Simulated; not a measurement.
# Cr2N: candidate structures, part 4 of 4

Which of 2 starting structures gives the lowest energy for Cr2N? Each is relaxed alike.

DFT PBE, scalar-relativistic, plane waves, PAW.

## Step 7: The relaxation (candidate B)

input.yaml reads:

```yaml
crystal:
  lattice:
    - [3.6467732938, 0.0, 0.0]
    - [-1.8233866469, 3.1581983143, 0.0]
    - [0.0, 0.0, 2.6215998329]
  atoms:
    - { symbol: Cr, position: [0.3333333333, 0.6666666667, 0.5] }
    - { symbol: Cr, position: [0.6666666667, 0.3333333333, 0.5] }
    - { symbol: "N", position: [0.0, 0.0, 0.0] }
basis:
  ecutwfc: 420
kpoints:
  mp_grid: { grid: [12, 12, 18] }
hamiltonian:
  xc: pbe
scf:
  occupations: { method: gaussian, width: 0.1 }
output:
  forces: true
  stress: true
  eigenvalues: true
relax:
  adjacent_minimum: "off"
  f_tol: 0.01
  max_steps: 80
  cell: { stress_tol: 0.05 }
```

The run is started by

```bash
dft run input.yaml --threads 1 --pin off --max-ram 2560MiB --backend cpu --events-out ev --progress --plain --runs-dir out
```

The program printed:

```text
Warning: RAYON_NUM_THREADS=1 ignored (pool sized by the plan → 1); use --threads N
Engine: dft, aarch64-unknown-linux-gnu
Pseudopotentials: kind: paw
Pseudopotential: Cr, paw, valence charge 14, recommended cutoff 420 eV (normal), Cr.paw
Pseudopotential: N, paw, valence charge 5, recommended cutoff 420 eV (normal), N.paw
Functional definition: PBE
  parameter kappa = 0.804
  parameter beta = 0.06672455060314922
  exchange = pbe_x(kappa = kappa, mu = beta*pi^2/3)
  correlation = pbe_c(beta = beta)
Crystal: 3 atoms, lattice volume = 30.194 Å³
Basis set: ecut = 420 eV, 597 PW (Γ), exchange–correlation on 50×50×36 points (8 copies of the dense FFT grid, shifted against one another)
Bands: 21, of which v1, the nominal top of the filled ones, is band 17 counted from 1 (16 counted from 0)
Symmetry: 24 space group operations
Space group: P6/mmm (ITA 191), of the structure as read, at distance tolerance 3.1e-5 Å
k-points: 190 of 2592
Non-local potential: Cr, projectors of the file, l = 0: 3, l = 1: 2, l = 2: 3, l = 3: 1
Non-local potential: N, projectors of the file, l = 0: 2, l = 1: 2, l = 2: 1
PAW form: soft (Blöchl's): semilocal exchange-correlation on the pseudo side does not see the compensation charge
PAW one-centre angular grid: Cr, 590 points (default); XC on 64 Gauss nodes
PAW one-centre angular grid: N, 110 points (default); XC on 64 Gauss nodes
Initial density: superposition of atomic densities (neutral atoms: chi_scale 0, normalization atom), corrected by the library's trained network
Initial wavefunctions: pseudopotential atomic-orbital guess
Functional: x = pbe(κ = 0.804, μ = 0.2195149727645171), c = pbe(β = 0.06672455060314922)
SCF iter   1: F=—  HF=-7135.381753 eV  |F-HF|=—  |Δ(HF+E_count)|=         —  Δρ=1.26e-2  dr2=5.61e-2  ethr=1.77e-3  ⟨swp⟩=3.8  Hψ=13587  notcnv=0
preconditioner: auto → none  [metal: Δε(μ)=0.004 eV  Ē_g=5.648 eV  σ=0.100 eV  W_gap=0.02  n_scr=8 (ndim 8)  ℏωp=27.9 eV  f_vac=0.000  D(μ)=3.37/eV (n_scr^D=44)  sad-step TF]
SCF iter   2: F=—  HF=-7135.377536 eV  |F-HF|=—  |Δ(HF+E_count)|=   4.22e-3  Δρ=7.99e-3  dr2=2.83e-2  ethr=1.70e-4  ⟨swp⟩=1.0  Hψ=5510  notcnv=0
SCF iter   3: F=—  HF=-7135.374148 eV  |F-HF|=—  |Δ(HF+E_count)|=   3.39e-3  Δρ=1.55e-3  dr2=5.22e-4  ethr=8.58e-5  ⟨swp⟩=2.0  Hψ=4696  notcnv=0
SCF iter   4: F=—  HF=-7135.373990 eV  |F-HF|=—  |Δ(HF+E_count)|=   1.59e-4  Δρ=5.01e-4  dr2=4.14e-5  ethr=1.58e-6  ⟨swp⟩=2.6  Hψ=7001  notcnv=0
SCF iter   5: F=—  HF=-7135.374021 eV  |F-HF|=—  |Δ(HF+E_count)|=   3.16e-5  Δρ=1.12e-4  dr2=1.85e-6  ethr=1.25e-7  ⟨swp⟩=2.0  Hψ=6739  notcnv=0
SCF iter   6: F=-7135.374022 eV  HF=-7135.374022 eV  |F-HF|=4.87e-8  |Δ(HF+E_count)|=   4.97e-7  Δρ=2.77e-5  dr2=8.66e-8  ethr=3.03e-10  ⟨swp⟩=3.3  Hψ=15785  notcnv=0
SCF 1 converged in 6 iterations: F = -7135.374022 eV  dr2 = 8.66e-8
relax step   1: F+E_penalty+E_count = -7135.37402176 eV  Δ(F+E_penalty+E_count) = +0.000e0 eV  max|allowed force component| = 5.181e-16 eV/Å  Δτ_max = 0.0000 Å  P = -0.091 GPa  Ω = 30.194 Å³  (6 SCF iters, dr2 threshold 1.00e-7 eV, accepted)
Crystal: 3 atoms, lattice volume = 30.245 Å³
Initial density: handed on by an earlier stage of this run
Initial wavefunctions: those handed on with the density
iter 1 solved again at ethr=9.62e-7 eV; its pass at ethr=3.10e-3 eV (dr2=3.18e-4 eV) is discarded
SCF iter   1: F=—  HF=-7135.375037 eV  |F-HF|=—  |Δ(HF+E_count)|=         —  Δρ=1.12e-3  dr2=3.52e-4  ethr=9.62e-7  ⟨swp⟩=2.0  Hψ=20476  notcnv=0
preconditioner: auto → none  [metal: Δε(μ)=0.003 eV  Ē_g=5.614 eV  σ=0.100 eV  W_gap=0.01  n_scr=8 (ndim 8)  ℏωp=27.8 eV  f_vac=0.000  D(μ)=3.00/eV (n_scr^D=44)]
SCF iter   2: F=—  HF=-7135.374957 eV  |F-HF|=—  |Δ(HF+E_count)|=   7.99e-5  Δρ=3.84e-4  dr2=1.64e-5  ethr=9.62e-7  ⟨swp⟩=2.1  Hψ=5616  notcnv=0
SCF iter   3: F=—  HF=-7135.374977 eV  |F-HF|=—  |Δ(HF+E_count)|=   2.06e-5  Δρ=1.51e-4  dr2=2.83e-6  ethr=4.96e-8  ⟨swp⟩=2.6  Hψ=6935  notcnv=0
iter 4 did not close the SCF: its close was put off for the readings that it lacked (scf_convergence_deferred on its scf_iter line)
SCF iter   4: F=-7135.374978 eV  HF=-7135.374978 eV  |F-HF|=4.19e-8  |Δ(HF+E_count)|=   3.41e-7  Δρ=3.16e-5  dr2=7.84e-8  ethr=8.57e-9  ⟨swp⟩=2.2  Hψ=5549  notcnv=0
iter 5 did not close the SCF: its close was put off for the readings that it lacked (scf_convergence_deferred on its scf_iter line)
SCF iter   5: F=-7135.374978 eV  HF=-7135.374978 eV  |F-HF|=7.96e-10  |Δ(HF+E_count)|=   5.26e-8  Δρ=4.56e-6  dr2=2.03e-9  ethr=2.38e-10  ⟨swp⟩=2.5  Hψ=6364  notcnv=0
SCF iter   6: F=-7135.374978 eV  HF=-7135.374978 eV  |F-HF|=9.09e-12  |Δ(HF+E_count)|=   1.04e-9  Δρ=4.99e-7  dr2=2.29e-11  ethr=6.16e-12  ⟨swp⟩=1.0  Hψ=10832  notcnv=0
SCF 2 converged in 6 iterations: F = -7135.374978 eV  dr2 = 2.29e-11
relax step   2: F+E_penalty+E_count = -7135.37497773 eV  Δ(F+E_penalty+E_count) = -9.560e-4 eV  max|allowed force component| = 4.071e-16 eV/Å  Δτ_max = 0.0000 Å  P = -0.297 GPa  Ω = 30.245 Å³  energy of the carried Pulay correction = -1.412e-4 eV  (6 SCF iters, dr2 threshold 3.00e-7 eV, accepted)
Crystal: 3 atoms, lattice volume = 30.225 Å³
iter 1 solved again at ethr=6.98e-7 eV; its pass at ethr=3.10e-3 eV (dr2=2.30e-4 eV) is discarded
SCF iter   1: F=—  HF=-7135.375350 eV  |F-HF|=—  |Δ(HF+E_count)|=         —  Δρ=9.34e-4  dr2=2.52e-4  ethr=6.98e-7  ⟨swp⟩=2.0  Hψ=20338  notcnv=0
preconditioner: auto → none  [metal: Δε(μ)=0.002 eV  Ē_g=5.626 eV  σ=0.100 eV  W_gap=0.01  n_scr=8 (ndim 8)  ℏωp=27.8 eV  f_vac=0.000  D(μ)=2.84/eV (n_scr^D=32)]
SCF iter   2: F=—  HF=-7135.375312 eV  |F-HF|=—  |Δ(HF+E_count)|=   3.81e-5  Δρ=2.94e-4  dr2=9.88e-6  ethr=6.98e-7  ⟨swp⟩=2.1  Hψ=5791  notcnv=0
SCF iter   3: F=—  HF=-7135.375312 eV  |F-HF|=—  |Δ(HF+E_count)|=   1.96e-7  Δρ=1.20e-4  dr2=1.84e-6  ethr=3.00e-8  ⟨swp⟩=2.1  Hψ=6970  notcnv=0
iter 4 did not close the SCF: its close was put off for the readings that it lacked (scf_convergence_deferred on its scf_iter line)
SCF iter   4: F=-7135.375312 eV  HF=-7135.375312 eV  |F-HF|=3.75e-8  |Δ(HF+E_count)|=   2.86e-7  Δρ=2.40e-5  dr2=4.54e-8  ethr=5.57e-9  ⟨swp⟩=2.2  Hψ=5469  notcnv=0
iter 5 did not close the SCF: its close was put off for the readings that it lacked (scf_convergence_deferred on its scf_iter line)
SCF iter   5: F=-7135.375312 eV  HF=-7135.375312 eV  |F-HF|=3.73e-10  |Δ(HF+E_count)|=   4.28e-8  Δρ=3.53e-6  dr2=1.43e-9  ethr=1.38e-10  ⟨swp⟩=2.2  Hψ=6790  notcnv=0
SCF iter   6: F=-7135.375312 eV  HF=-7135.375312 eV  |F-HF|=1.82e-12  |Δ(HF+E_count)|=  5.40e-10  Δρ=4.16e-7  dr2=1.98e-11  ethr=4.33e-12  ⟨swp⟩=1.0  Hψ=10030  notcnv=0
SCF 3 converged in 6 iterations: F = -7135.375312 eV  dr2 = 1.98e-11
relax step   3: F+E_penalty+E_count = -7135.37531207 eV  Δ(F+E_penalty+E_count) = -3.343e-4 eV  max|allowed force component| = 1.480e-16 eV/Å  Δτ_max = 0.0000 Å  P = -0.035 GPa  Ω = 30.225 Å³  energy of the carried Pulay correction = -1.169e-4 eV  (6 SCF iters, dr2 threshold 3.00e-7 eV, accepted)
Crystal: 3 atoms, lattice volume = 30.220 Å³
iter 1 solved again at ethr=9.21e-10 eV; its pass at ethr=3.10e-3 eV (dr2=3.04e-7 eV) is discarded
SCF iter   1: F=—  HF=-7135.375302 eV  |F-HF|=—  |Δ(HF+E_count)|=         —  Δρ=3.55e-5  dr2=3.50e-7  ethr=9.21e-10  ⟨swp⟩=2.0  Hψ=21769  notcnv=0
preconditioner: auto → none  [metal: Δε(μ)=0.009 eV  Ē_g=5.626 eV  σ=0.100 eV  W_gap=0.05  n_scr=8 (ndim 8)  ℏωp=27.9 eV  f_vac=0.000  D(μ)=2.87/eV (n_scr^D=32)]
SCF iter   2: F=—  HF=-7135.375327 eV  |F-HF|=—  |Δ(HF+E_count)|=   2.47e-5  Δρ=1.30e-5  dr2=1.84e-8  ethr=9.21e-10  ⟨swp⟩=2.0  Hψ=5514  notcnv=0
iter 3 did not close the SCF: its close was put off for the readings that it lacked (scf_convergence_deferred on its scf_iter line)
SCF iter   3: F=-7135.375327 eV  HF=-7135.375327 eV  |F-HF|=2.91e-11  |Δ(HF+E_count)|=   2.55e-9  Δρ=4.80e-6  dr2=2.67e-9  ethr=5.56e-11  ⟨swp⟩=2.4  Hψ=6320  notcnv=0
iter 4 did not close the SCF: its close was put off for the readings that it lacked (scf_convergence_deferred on its scf_iter line)
SCF iter   4: F=-7135.375327 eV  HF=-7135.375327 eV  |F-HF|=3.37e-11  |Δ(HF+E_count)|=  6.80e-10  Δρ=1.22e-6  dr2=1.41e-10  ethr=8.08e-12  ⟨swp⟩=2.5  Hψ=6519  notcnv=0
iter 5 did not close the SCF: its close was put off for the readings that it lacked (scf_convergence_deferred on its scf_iter line)
SCF iter   5: F=-7135.375327 eV  HF=-7135.375327 eV  |F-HF|=1.82e-12  |Δ(HF+E_count)|=  6.28e-11  Δρ=1.69e-7  dr2=2.92e-12  ethr=1.00e-12  ⟨swp⟩=2.2  Hψ=5627  notcnv=0
SCF iter   6: F=-7135.375327 eV  HF=-7135.375327 eV  |F-HF|=0.00e0  |Δ(HF+E_count)|=  2.73e-12  Δρ=1.40e-8  dr2=2.78e-14  ethr=1.00e-12  ⟨swp⟩=1.0  Hψ=8754  notcnv=0
SCF 4 converged in 6 iterations: F = -7135.375327 eV  dr2 = 2.78e-14
relax step   4: F+E_penalty+E_count = -7135.37532706 eV  Δ(F+E_penalty+E_count) = -1.499e-5 eV  max|allowed force component| = 1.480e-16 eV/Å  Δτ_max = 0.0000 Å  P = -0.001 GPa  Ω = 30.220 Å³  energy of the carried Pulay correction = -1.029e-4 eV  (6 SCF iters, dr2 threshold 9.19e-9 eV, accepted)
Initial wavefunctions: pseudopotential atomic-orbital guess (no wavefunctions were taken with the density)
iter 1 solved again at ethr=1.27e-8 eV; its pass at ethr=3.10e-3 eV (dr2=4.18e-6 eV) is discarded
SCF iter   1: F=—  HF=-7135.375409 eV  |F-HF|=—  |Δ(HF+E_count)|=         —  Δρ=1.31e-4  dr2=1.33e-7  ethr=1.27e-8  ⟨swp⟩=3.0  Hψ=24933  notcnv=0
SCF iter   2: F=—  HF=-7135.375447 eV  |F-HF|=—  |Δ(HF+E_count)|=   3.81e-5  Δρ=6.53e-5  dr2=3.17e-8  ethr=4.02e-10  ⟨swp⟩=2.0  Hψ=5165  notcnv=0
SCF iter   3: F=—  HF=-7135.375451 eV  |F-HF|=—  |Δ(HF+E_count)|=   3.51e-6  Δρ=2.17e-6  dr2=5.29e-10  ethr=9.60e-11  ⟨swp⟩=2.0  Hψ=4883  notcnv=0
iter 4 did not close the SCF: its close was put off for the readings that it lacked (scf_convergence_deferred on its scf_iter line)
SCF iter   4: F=-7135.375451 eV  HF=-7135.375451 eV  |F-HF|=4.73e-11  |Δ(HF+E_count)|=   2.07e-9  Δρ=5.19e-7  dr2=2.42e-11  ethr=1.60e-12  ⟨swp⟩=2.3  Hψ=6413  notcnv=0
iter 5 did not close the SCF: its close was put off for the readings that it lacked (scf_convergence_deferred on its scf_iter line)
SCF iter   5: F=-7135.375451 eV  HF=-7135.375451 eV  |F-HF|=2.73e-12  |Δ(HF+E_count)|=  5.09e-11  Δρ=1.62e-7  dr2=2.49e-12  ethr=1.00e-12  ⟨swp⟩=1.0  Hψ=3990  notcnv=0
iter 6 did not close the SCF: its close was put off for the readings that it lacked (scf_convergence_deferred on its scf_iter line)
SCF iter   6: F=-7135.375451 eV  HF=-7135.375451 eV  |F-HF|=9.09e-13  |Δ(HF+E_count)|=  6.37e-12  Δρ=4.58e-8  dr2=2.06e-13  ethr=1.00e-12  ⟨swp⟩=1.0  Hψ=3990  notcnv=0
iter 7 did not close the SCF: its close was put off for the readings that it lacked (scf_convergence_deferred on its scf_iter line)
SCF iter   7: F=-7135.375451 eV  HF=-7135.375451 eV  |F-HF|=9.09e-13  |Δ(HF+E_count)|=  9.09e-13  Δρ=6.76e-9  dr2=2.71e-15  ethr=1.00e-12  ⟨swp⟩=1.0  Hψ=3990  notcnv=0
SCF iter   8: F=-7135.375451 eV  HF=-7135.375451 eV  |F-HF|=1.82e-12  |Δ(HF+E_count)|=  1.82e-12  Δρ=6.63e-10  dr2=4.17e-17  ethr=1.00e-12  ⟨swp⟩=2.0  Hψ=10669  notcnv=0
SCF 5 converged in 8 iterations: F = -7135.375451 eV  dr2 = 4.17e-17
relax step   5: F+E_penalty+E_count = -7135.37545065 eV  Δ(F+E_penalty+E_count) = -1.236e-4 eV  max|allowed force component| = 1.480e-16 eV/Å  Δτ_max = 0.0000 Å  P = +0.002 GPa  Ω = 30.220 Å³  stress off target by 2.88e-2 GPa  SCF on the basis re-selected at this cell (its energy is not comparable with the rows above)  (8 SCF iters)
basis re-selected at this cell: Δ(F+E_penalty+E_count) = -1.236e-4 eV, ΔP = +0.003 GPa vs the last step (what re-selecting the basis moved, of the pressure what is left beyond the Pulay correction that the steps carried, after the strain that the cell walked since its last selection, with what the two solves' SCF thresholds leave and, on support functions, any second-order correction that the steps lacked; it is no measure of the basis error at this ecutwfc). This SCF's stress stands 2.88e-2 GPa from its target on what of the cell is left free (relax.cell.stress_tol is 5.00e-2 GPa) and its largest allowed force component is 1.48e-16 eV/Å (relax.f_tol is 1.00e-2 eV/Å): within both
SCF converged after 8 iterations
Free energy (F): -7135.375451 eV
Harris-Foulkes:  -7135.375451 eV  (|F-HF|=1.82e-12)
Internal energy: -7135.361121 eV  (E = F + TS)
E sigma→0 (E₀):  -7135.368286 eV
Entropy (-TS):   -0.014329 eV (-4.776 meV/atom)
Fermi energy:    17.217143 eV
--- Per-component energies (eV) ---
  E_band       = -298.379242
  E_kinetic    = 820.491774
  E_local      = -2833.473473  (includes V_loc(G=0)·N_el)
  E_nonlocal   = 214.038942
  E_hartree    = 1221.652462
  E_xc         = -338.200565
  E_vxc        = -431.178526  (∫ρ·V_xc dr)
  E_paw        = -2524.761220  (= ΣΔE_a)
  E_vpaw       = -511.563667  (= ΣTr[D̂ρ^β])
  E_aug_tail   = 0.000785  (compensation charges beyond the density's cutoff)
  E_ewald      = -3695.109826
  E_smearing   = -0.014329  (= −TS)
  E_closure    = -0.000000  (closes the sum)
  Σ components = -7135.375451   (vs F -7135.375451, Δ=0.00e0)
--- Forces (eV/Å), atoms counted from 1 ---
  atom   1  Cr     0.00000000     0.00000000    -0.00000000
  atom   2  Cr    -0.00000000     0.00000000     0.00000000
  atom   3  N     -0.00000000     0.00000000     0.00000000
  max |Σ_I F_I| component: 3.70e-17 eV/Å
--- Stress (GPa, compression-positive) ---
       -0.010709      -0.000000       0.000000
        0.000000      -0.010709      -0.000000
        0.000000      -0.000000       0.028802
  P = ⅓ Tr σ = 0.0025 GPa (0.025 kbar)
--- Band table (eV; the first three rows and the last of 190) ---
  k-point 0: bands = ["-54.4123", "-53.7250", "-26.2725", "-26.2725", "-25.5779", "-25.1519", "-24.7353", "-24.7353", "1.6544", "12.5727", "12.5727", "13.8183", "16.7032", "16.7032", "16.8766", "16.9574", "16.9574", "17.0164", "17.0714", "19.3633", "19.3633"]
  k-point 1: bands = ["-54.4109", "-53.7238", "-26.2711", "-26.2711", "-25.5901", "-25.1611", "-24.7344", "-24.7344", "1.6978", "12.6026", "12.6026", "13.8590", "16.4290", "16.5921", "16.5921", "16.9626", "16.9853", "16.9853", "17.5880", "19.1940", "19.1940"]
  k-point 2: bands = ["-54.4069", "-53.7206", "-26.2670", "-26.2670", "-25.6252", "-25.1877", "-24.7319", "-24.7319", "1.8257", "12.6913", "12.6913", "13.9130", "15.8525", "16.3269", "16.3269", "17.0232", "17.0232", "17.2157", "18.0384", "18.8809", "18.8809"]
  k-point 189: bands = ["-54.0334", "-54.0334", "-26.4446", "-25.7143", "-25.7143", "-25.4621", "-25.4621", "-24.4658", "3.5577", "11.1170", "12.0780", "12.0780", "15.1288", "16.0921", "16.0921", "16.2119", "19.1155", "19.1155", "19.3096", "19.3994", "19.3994"]
--- Relaxed structure (4 steps of the walk, 4 accepted, 1 SCFs on fresh bases) ---
  F+E_penalty+E_count = -7135.37545065 eV   max|allowed force component| = 1.480e-16 eV/Å   (the final SCF, on the basis selected at the relaxed cell)
  cell:  # Å, volume = 30.2195 Å³
    - [3.63630616193749, 1.1277540646941604e-33, 2.255508129388321e-34]
    - [-1.818153080968745, 3.149133512175757, 2.1971681955684137e-19]
    - [1.621444290254378e-34, 1.8238549961534823e-19, 2.6389811612575866]
  atoms:
    - { symbol: Cr, position: [0.3333333333333333, 0.6666666666666666, 0.5] }
    - { symbol: Cr, position: [0.6666666666666666, 0.3333333333333333, 0.5] }
    - { symbol: N, position: [-5.338740122665897e-35, -3.049095960305778e-35, 2.897817305224548e-70] }
```

Wall time 31 s (1 thread of Arm Neoverse V2, shared host); peak memory 0.39 GiB.

The steps of the relaxation:

```
step  energy from step 1 (eV/cell)  largest force component (eV/Å)  pressure (GPa)  volume (Å³)
   1                        0.0000                          0.0000           -0.09        30.19
   2                       -0.0010                          0.0000           -0.30        30.25
   3                       -0.0013                          0.0000           -0.04        30.23
   4                       -0.0013                          0.0000            0.00        30.22
   5                       -0.0014                          0.0000            0.00        30.22
```

Step 1 is the start. Step 5 repeats the geometry before it on a plane-wave basis chosen anew for that cell, so its energy need not be comparable with the rows above.

|  | before | after | change |
| --- | --- | --- | --- |
| a (Å) | 3.647 | 3.636 | -0.3 % |
| b (Å) | 3.647 | 3.636 | -0.3 % |
| c (Å) | 2.622 | 2.639 | +0.7 % |
| volume (Å³/atom) | 10.06 | 10.07 | +0.1 % |
| shortest distance (Å) | 2.105 | 2.099 | -0.3 % |
| space group (0.01 Å) | P6/mmm | P6/mmm | same |

The run keeps the 24 symmetry operations of the start, so it could not have lowered the symmetry.

## Step 8: The same system, input altered

input.yaml reads:

```yaml
crystal:
  lattice:
    - [3.6363061619, 0.0, 0.0]
    - [-1.818153081, 3.1491335122, 0.0]
    - [0.0, 0.0, 2.6389811613]
  atoms:
    - { symbol: Cr, position: [0.3333333333, 0.6666666667, 0.5] }
    - { symbol: Cr, position: [0.6666666667, 0.3333333333, 0.5] }
    - { symbol: "N", position: [0.0, 0.0, 0.0] }
basis:
  ecutwfc: 420
kpoints:
  mp_grid: { grid: [12, 12, 18] }
hamiltonian:
  xc: pbe
scf:
  occupations: { method: methfessel_paxton, width: 5.0 }
  max_iter: 80
output:
  forces: true
  eigenvalues: true
  stress: true
```

The run is started by

```bash
dft run input.yaml --threads 1 --pin off --max-ram 2560MiB --backend cpu --events-out ev --progress --plain --runs-dir out
```

The program printed, shortened:

```text
Warning: RAYON_NUM_THREADS=1 ignored (pool sized by the plan → 1); use --threads N
band count auto-derived: 33 (N_el = 33.0; filled up to band 17; 21 by the electrons, moments and atoms)
[...]
[... 4 set-up lines as earlier in the session ...]
[...]
Crystal: 3 atoms, lattice volume = 30.220 Å³
[...]
Fermi energy:    17.520900 eV
[...]
--- Forces (eV/Å), atoms counted from 1 ---
  atom   1  Cr     0.00000000     0.00000000     0.00000000
  atom   2  Cr    -0.00000000     0.00000000    -0.00000000
  atom   3  N      0.00000000     0.00000000     0.00000000
[...]
--- Stress (GPa, compression-positive) ---
       39.314233      -0.000000      -0.000000
       -0.000000      39.314233       0.000000
       -0.000000       0.000000       6.163092
  P = ⅓ Tr σ = 28.2639 GPa (282.639 kbar)
--- Band table (eV; the first three rows and the last of 190) ---
[...]
```

Run time: 9.5 s. Hardware: 1 thread of Arm Neoverse V2, shared host; peak memory 0.4 GiB.

## Step 9: Can this result be trusted?

This run ends as converged. It gives a pressure of 28 GPa, far from the sound run.

The suspect setting: scf.occupations.method is methfessel_paxton; scf.occupations.width is 5.0. The width is far wider than usual, so occupations near the Fermi level are blurred and the entropy term grows.

To undo it: set scf.occupations.method to gaussian and scf.occupations.width to 0.1.

```
    run     ending          energy change  pressure (GPa)  gap (eV)  force (eV/Å)  cycles   time
 step 7  converged                      0             0.0      0.00          0.00       -   31 s
altered  converged  -185.2 meV/atom (σ→0)            28.3      0.00          0.00       7  9.5 s
```

Changing the smearing moves the energy by -185.2 meV/atom (σ→0 values), and the pressure goes from 0.0 to 28.3 GPa.

## Step 10: Ranking

This closing draws on all 4 parts. Changes of volume or cell count from the first structure of part 1.

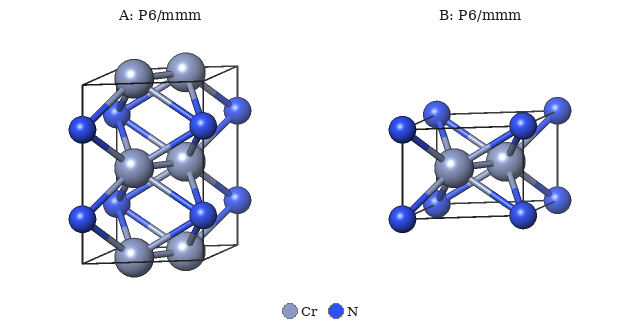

The relaxed structures, one cell each, at one scale.

Formation energies count from the elements, computed with the same settings in runs not shown here.

```
candidate                           start  space group at the end  atoms  volume (Å³/atom)  energy above the lowest (meV/atom)  gap on the mesh (eV)  formation energy (eV/atom)
        A  MgGa2 type (P6_3/mmc, No. 194)                  P6/mmm      6             10.07                                 0.0                  0.00                      +1.381
        B    ThCu2 type (P6/mmm, No. 191)                  P6/mmm      3             10.07                                 0.6                  0.00                      +1.381
```

A and B end within 0.6 meV/atom of each other in the same space group, most likely the same structure. Other structures, not tried here, may lie lower. Candidate A ended in another space group than at the start: P6_3/mmc to P6/mmm. The lowest formation energy here, +1.38 eV/atom, is positive, so the elements lie lower than the structures tried; another structure of the compound can lie lower. A spin-polarised run here lost its starting moments, which speaks against magnetism, though one start doesn't rule it out.
